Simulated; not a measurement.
# Simulated STM of Al(110)-(2x1)-Sn surface alloy, part 2 of 3

What would an STM show on Al(110)-(2x1)-Sn surface alloy at several biases?

Plane-wave DFT, LDA, built-in PAW (the session's first sound run).

So far, work function, upper face (eV): step 2 (relaxation) 4.20.

**3. Images and spectra**

This step: plane-wave DFT, LDA, built-in PAW; Tersoff-Hamann images.

In the Tersoff-Hamann model the current follows the density of the states between the Fermi level and the bias, at the tip's place. That density is a faint tail, so the mesh is dense, empty bands are added and converged tightly, and narrow windows give the spectrum.

Contents of input.yaml:

```yaml
crystal:
  lattice:
    - [4.05, 0.0, 0.0]
    - [0.0, 5.7275649276, 0.0]
    - [0.0, 0.0, 23.3155649276]
  atoms:
    - { symbol: Al, position: [0.0, 0.0, 0.3645633304] }
    - { symbol: Al, position: [0.0, 0.5, 0.3645633304] }
    - { symbol: Al, position: [0.5, 0.25, 0.4259768641] }
    - { symbol: Al, position: [0.5, 0.75, 0.4259768641] }
    - { symbol: Al, position: [0.0, 0.0, 0.4817050468] }
    - { symbol: Al, position: [0.0, 0.5, 0.4858349431] }
    - { symbol: Al, position: [0.5, 0.2456217001, 0.5437826347] }
    - { symbol: Al, position: [0.5, 0.7543782999, 0.5437826347] }
    - { symbol: Al, position: [0.0, 0.0, 0.5981923703] }
    - { symbol: Sn, position: [0.0, 0.5, 0.6140184067] }
kpoints:
  mp_grid: { grid: [16, 10, 1] }
hamiltonian:
  xc: lda
scf:
  occupations: { method: fermi_dirac, width: 0.05 }
  convergence: { dr2_threshold: 1.0e-09 }
  n_extra_bands: 22
efield:
  axis: 3
  dipole_correction: true
  ramp_position: 0.97
  ramp_width: 0.06
output:
  band_densities:
    - { e_range: [-0.05, 0] }
    - { e_range: [-0.4, 0] }
    - { e_range: [-1.2, 0] }
    - { e_range: [0, 0.05] }
    - { e_range: [0, 0.4] }
    - { e_range: [0, 1.2] }
    - { e_range: [-2.0, -1.8] }
    - { e_range: [-1.8, -1.6] }
    - { e_range: [-1.6, -1.4] }
    - { e_range: [-1.4, -1.2] }
    - { e_range: [-1.2, -1.0] }
    - { e_range: [-1.0, -0.8] }
    - { e_range: [-0.8, -0.6] }
    - { e_range: [-0.6, -0.4] }
    - { e_range: [-0.4, -0.2] }
    - { e_range: [-0.2, 0.0] }
    - { e_range: [0.0, 0.2] }
    - { e_range: [0.2, 0.4] }
    - { e_range: [0.4, 0.6] }
    - { e_range: [0.6, 0.8] }
    - { e_range: [0.8, 1.0] }
    - { e_range: [1.0, 1.2] }
    - { e_range: [1.2, 1.4] }
    - { e_range: [1.4, 1.6] }
    - { e_range: [1.6, 1.8] }
    - { e_range: [1.8, 2.0] }
  band_residual_tolerance: 0.0001
  dos: { projected: true, e_range: [-5, 4] }
  write_potential: true
  write_density: true
  volumetric_format: npy
```

On the command line:

```sh
$ dft run input.yaml --threads 2 --pin off --max-ram 3072MiB --backend cpu --events-out ev --progress --plain --runs-dir out
```

Numbers of over 12 decimals in the logs are rounded to 6 here.

Output:

```text
[...]
Crystal: 10 atoms, lattice volume = 540.843 Å³
Basis set: ecut = 420 eV, 10583 PW (Γ)
Bands: 43, of which v1, the nominal top of the filled ones, is band 21 counted from 1 (20 counted from 0)
Symmetry: 4 space group operations
[...]
k-points: 54 of 160
[...]
SCF iter   1: F=—  HF=-10492.379889 eV  |F-HF|=—  |Δ(HF+E_count)|=         —  Δρ=2.54e-3  dr2=5.85e-2  ethr=1.77e-3  p=-0.005 e·Å  D=-1.53e-3 V/Å  ΔV_dip=0.04 eV  dr2_dipole=2.13e-3  V_vac-E_F(+/−)=4.22/4.18 eV  ⟨swp⟩=8.5  Hψ=13362  notcnv=0  defer=324
[...]
SCF iter   8: F=-10492.366278 eV  HF=-10492.366278 eV  |F-HF|=1.99e-9  |Δ(HF+E_count)|=   2.81e-8  Δρ=3.00e-7  dr2=6.67e-10  ethr=2.44e-12  p=-0.004 e·Å  D=-1.29e-3 V/Å  ΔV_dip=0.03 eV  dr2_dipole=9.47e-12  V_vac-E_F(+/−)=4.23/4.20 eV  ⟨swp⟩=22.8  Hψ=18875  notcnv=0
SCF 1 converged in 8 iterations: F = -10492.366278 eV  dr2 = 6.67e-10
[...]
SCF converged after 8 iterations
Free energy (F): -10492.366278 eV
[...]
Internal energy: -10492.326040 eV  (E = F + TS)
E sigma→0 (E₀):  -10492.346159 eV
Entropy (-TS):   -0.040238 eV (-4.024 meV/atom)
Fermi energy:    -0.139653 eV
Dipole field:    D = -0.001285 V/Å  (p = -0.003840 e·Å, saw-weighted, corrected)
Work function:   Φ+ = 4.2302 eV   Φ− = 4.2003 eV
[...]
--- Band table (eV; the first three rows and the last of 54) ---
  k-point 0: bands = [... 17 lower, -1.1600, -1.0736, 0.1466, 0.6133, 1.0677, 1.2693, 1.4418, 1.4613, ... 18 higher]
  k-point 1: bands = [... 17 lower, -1.0313, -1.0239, -0.2593, 0.6060, 0.6273, 1.4217, 1.5517, 1.7348, ... 18 higher]
  k-point 2: bands = [... 17 lower, -0.9047, -0.7261, -0.3209, -0.0909, 0.7464, 1.3812, 1.4540, 1.6071, ... 18 higher]
  k-point 53: bands = [... 17 lower, -1.6629, -1.2727, 0.6654, 0.7084, 0.7340, 1.0159, 1.0835, 1.1172, ... 18 higher]
--- Band densities, each state counted as filled ---
  window                                       electrons  max residual (eV)  cut levels
  e_range: [-0.05, 0]                           0.150000             6.9e-6           0
  e_range: [-0.4, 0]                            1.600000             6.9e-6           0
  e_range: [-1.2, 0]                            5.162500             6.9e-6           0
  e_range: [0, 0.05]                            0.350000             1.0e-5           0
  e_range: [0, 0.4]                             1.875000             4.3e-5           0
  e_range: [0, 1.2]                             6.262500             4.3e-5           0
  e_range: [-2, -1.8]                           0.812500             4.6e-6           0
  e_range: [-1.8, -1.6]                         0.637500             4.6e-6           0
  e_range: [-1.6, -1.4]                         0.725000             4.2e-6           0
  e_range: [-1.4, -1.2]                         0.837500             5.1e-6           0
  e_range: [-1.2, -1]                           0.987500             5.3e-6           0
  e_range: [-1, -0.8]                           0.725000             5.5e-6           0
  e_range: [-0.8, -0.6]                         0.800000             5.6e-6           0
  e_range: [-0.6, -0.4]                         1.050000             5.5e-6           0
  e_range: [-0.4, -0.2]                         0.475000             5.0e-6           0
  e_range: [-0.2, 0]                            1.125000             6.9e-6           0
  e_range: [0, 0.2]                             0.912500             1.8e-5           0
  e_range: [0.2, 0.4]                           0.962500             4.3e-5           0
  e_range: [0.4, 0.6]                           1.175000             4.3e-5           0
  e_range: [0.6, 0.8]                           1.012500             3.3e-5           0
  e_range: [0.8, 1]                             1.137500             3.1e-5           0
  e_range: [1, 1.2]                             1.062500             3.3e-5           0
  e_range: [1.2, 1.4]                           0.962500             3.3e-5           0
  e_range: [1.4, 1.6]                           1.050000             3.4e-5           0
  e_range: [1.6, 1.8]                           0.900000             3.1e-5           0
  e_range: [1.8, 2]                             1.250000             2.9e-5           0
```

Wall time 2.8 min (2 threads of Arm Neoverse N1, shared host); peak memory 1.6 GiB.

The column dr2 measures how far the density is from self-consistency, as an energy; F and HF (Harris–Foulkes) agree once it is small.

Numbers from this step:

- energy at zero smearing: -10492.3462 eV
- work function, upper face: 4.230 eV
- work function, lower face: 4.200 eV
- dipole along the normal: -0.003840 e·Å
- decay constant at -0.05 V: 1.061 Å⁻¹
- decay constant at -0.4 V: 1.124 Å⁻¹
- decay constant at -1.2 V: 1.149 Å⁻¹
- decay constant at +0.05 V: 1.131 Å⁻¹
- decay constant at +0.4 V: 1.109 Å⁻¹
- decay constant at +1.2 V: 1.088 Å⁻¹
- step between the vacuum levels: 0.02996 eV

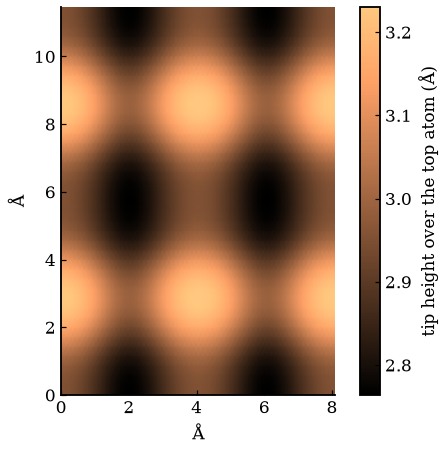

Tip height over the top atom over a1 and a2. Constant current at the density 1.482e-05 e/Å^3, sample bias +0.05 V. The cell is repeated, with its origin at the lower left corner.

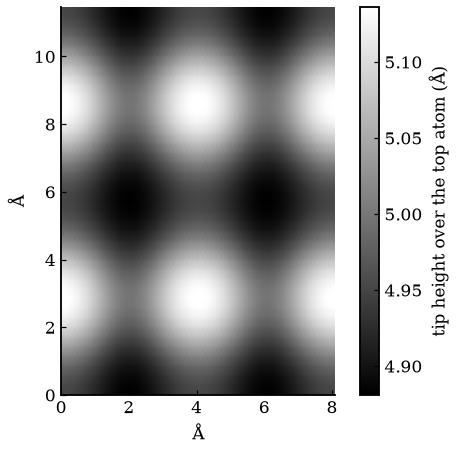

Tip height over the top atom over a1 and a2. Constant current at the density 1.831e-06 e/Å^3, sample bias +0.4 V. The cell is repeated, with its origin at the lower left corner.

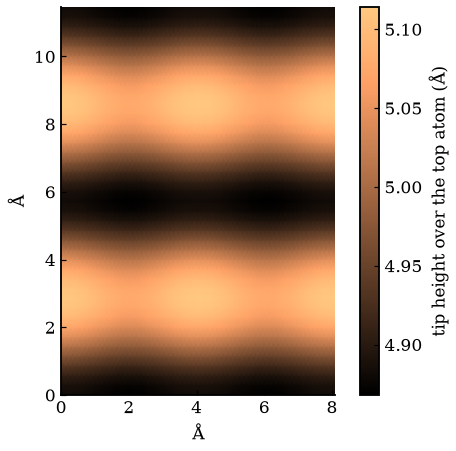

Tip height over the top atom over a1 and a2. Constant current at the density 3.547e-07 e/Å^3, sample bias -0.05 V. The cell is repeated, with its origin at the lower left corner.

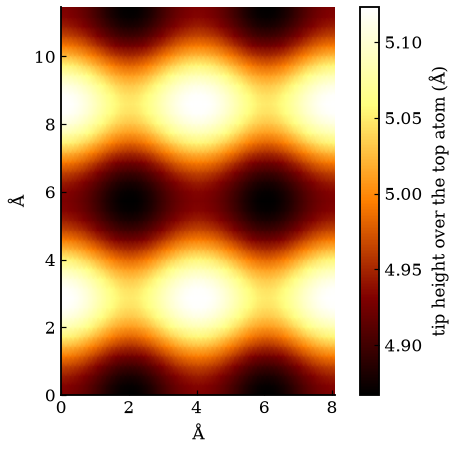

Tip height over the top atom over a1 and a2. Constant current at the density 2.984e-06 e/Å^3, sample bias -1.2 V. The cell is repeated, with its origin at the lower left corner.

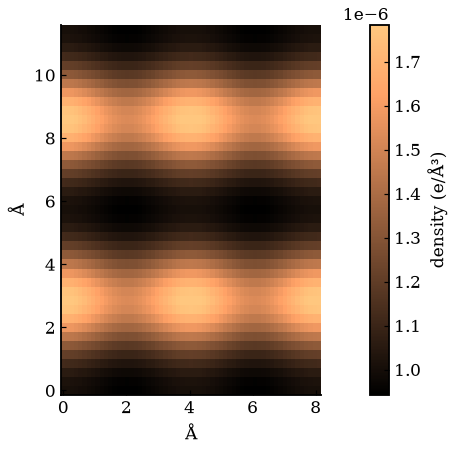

Density over a1 and a2. Constant height 5 Å over the top atom, sample bias -0.4 V. The cell is repeated, with its origin at the lower left corner.

The local density of states 4 A over the top atom by energy, zero at the Fermi level; values in e/(Å³ eV):

```
energy (eV)  mean over the cell  over Sn (atom 10)  over Al (atom 9)
      -1.90              4.9e-6             1.1e-5            3.5e-6
      -1.70              2.9e-6             6.4e-6            3.1e-6
      -1.50              5.1e-6             1.2e-5            3.9e-6
      -1.30              1.3e-5             3.0e-5            5.8e-6
      -1.10              2.2e-5             4.1e-5            1.5e-5
      -0.90              1.9e-5             2.8e-5            2.0e-5
      -0.70              1.3e-5             2.4e-5            1.1e-5
      -0.50              3.5e-5             4.8e-5            3.7e-5
      -0.30              1.1e-5             2.6e-5            2.2e-6
      -0.10              5.1e-5             7.6e-5            4.5e-5
      -0.03              6.1e-5             9.4e-5            4.2e-5
       0.03              3.2e-5             4.7e-5            2.8e-5
       0.10              2.5e-5             5.4e-5            1.6e-5
       0.30              6.1e-5             9.0e-5            5.9e-5
       0.50              6.6e-5             8.8e-5            6.8e-5
       0.70              5.5e-5             8.3e-5            6.9e-5
       0.90              7.0e-5             1.1e-4            8.2e-5
       1.10              3.8e-5             5.5e-5            3.4e-5
       1.30              4.0e-5             7.8e-5            2.0e-5
       1.50              6.4e-5             7.5e-5            8.7e-5
       1.70              1.2e-4             2.2e-4            7.2e-5
       1.90              3.8e-4             5.2e-4            3.4e-4
```

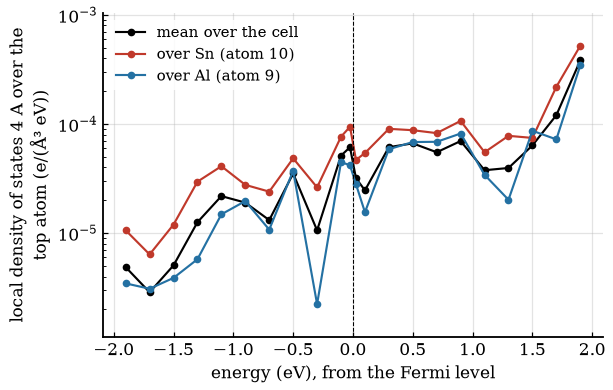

Local density of states 4 A over the top atom against energy.

States from -0.05 to 0 eV. The planar mean of the window's density by height over the top atom:

```
height over the top atom (Å)  planar mean of the window's density (e/Å³)
                        1.50                                      3.7e-4
                        1.75                                      2.5e-4
                        2.00                                      1.7e-4
                        2.25                                      1.1e-4
                        2.50                                      6.6e-5
                        2.75                                      4.0e-5
                        3.00                                      2.5e-5
                        3.25                                      1.5e-5
                        3.50                                      8.8e-6
                        3.75                                      5.2e-6
                        4.00                                      3.1e-6
                        4.25                                      1.8e-6
                        4.50                                      1.0e-6
                        4.75                                      6.1e-7
                        5.00                                      3.5e-7
                        5.25                                      2.1e-7
                        5.50                                      1.2e-7
                        5.75                                      6.9e-8
                        6.00                                      4.0e-8
                        6.25                                      2.3e-8
                        6.50                                      1.3e-8
                        6.75                                      7.8e-9
                        7.00                                      4.6e-9
```

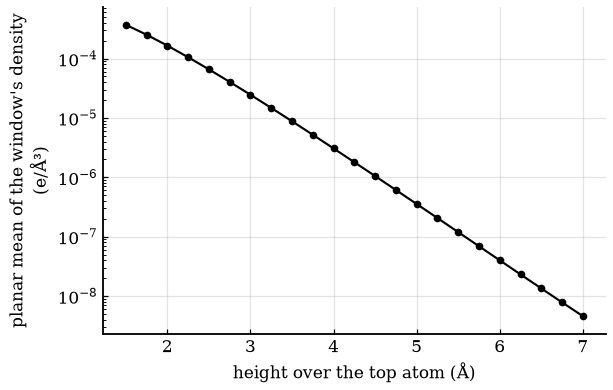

Planar mean of the window's density, plotted against height over the top atom.

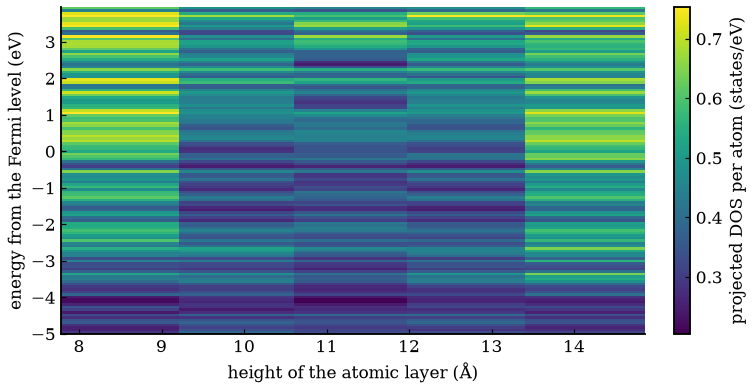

Projected DOS per atom over height of the atomic layer and energy from the Fermi level. Layers: Al2 Al2 Al2 Al2 AlSn from below.

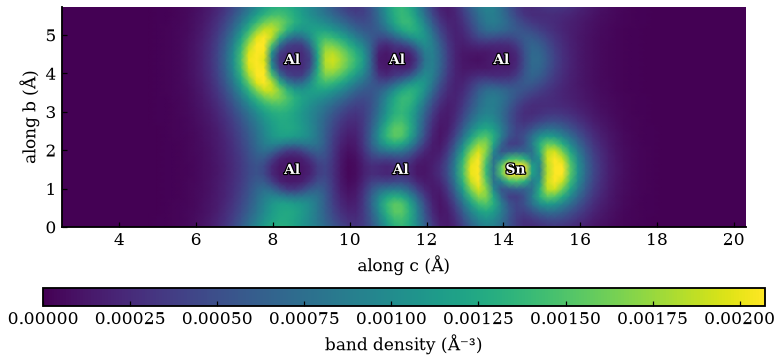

Band density in the cb plane at fractional x = 0.000, with atoms of Al and Sn within 0.2 Å of it. The map starts off the cell's origin, so that atoms lie inside it. The far vacuum is left out of the map.

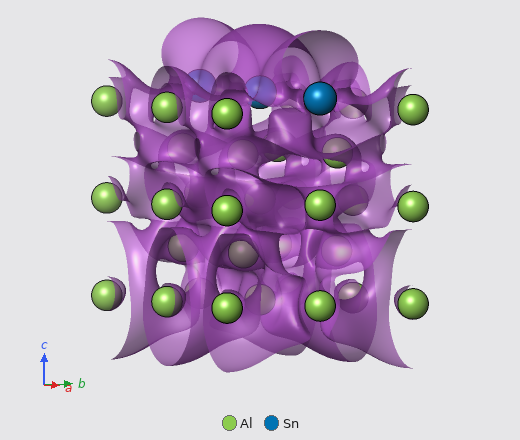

Surface of band density = 5.9e-4 Å⁻³, which holds about 70 % of the integral of its size. 2×1×1 cells are drawn.

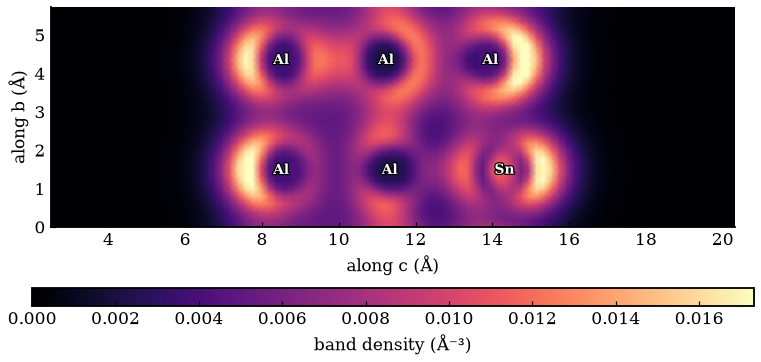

Band density in the cb plane at fractional x = 0.000, with atoms of Al and Sn within 0.2 Å of it. The map starts off the cell's origin, so that atoms lie inside it. The far vacuum is left out of the map.

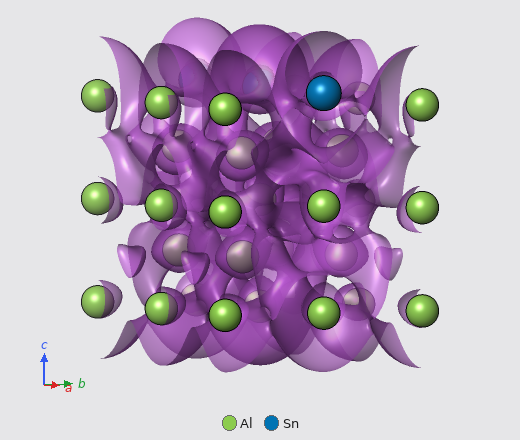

Surface of band density = 0.007 Å⁻³, which holds about 70 % of the integral of its size. 2×1×1 cells are drawn.

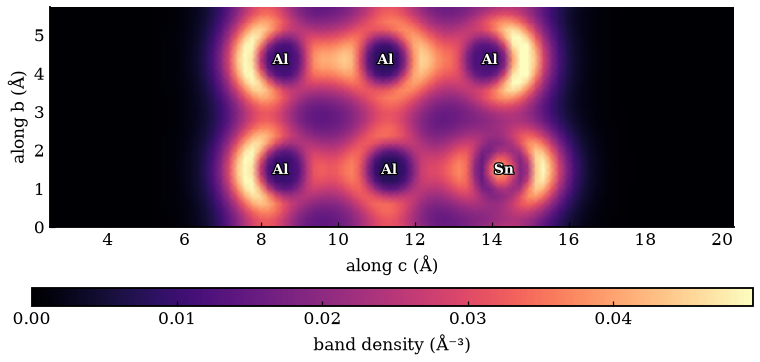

Band density in the cb plane at fractional x = 0.000, with atoms of Al and Sn within 0.2 Å of it. The map starts off the cell's origin, so that atoms lie inside it. The far vacuum is left out of the map.

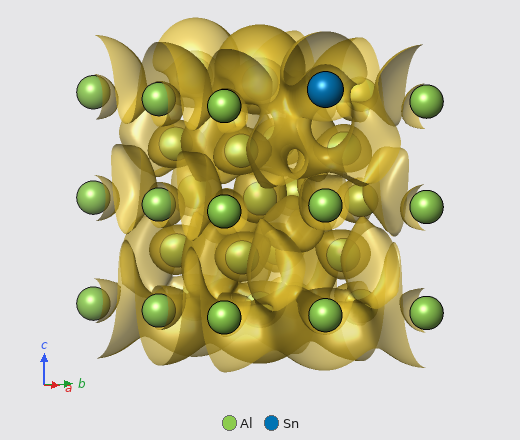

Surface of band density = 0.025 Å⁻³, which holds about 70 % of the integral of its size. 2×1×1 cells are drawn.

By hand: a state at energy E under a flat barrier decays with κ = 0.512 √(barrier in eV) Å⁻¹. For the window at +0.05 V the mean barrier is 4.23 − (+0.03) = 4.21 eV, so κ = 1.05 Å⁻¹ for states at the zone centre; the fit gives 1.13 Å⁻¹. It is larger, as for states with momentum along the surface, which decay faster.

Over the biases and setpoints the corrugation runs from 0.22 to 0.73 Å.

(Part 2 of 3 ends here.)

[Logs are printed without paths, hosts, clocks, repeated set-up lines and the standing remarks that a program may print on its own settings, such as how far it seeks lower states.]

[Hosts, paths, dates, database ids (printed as entryN), source tags and the programs' standing remarks are cut or masked in the printed files.]
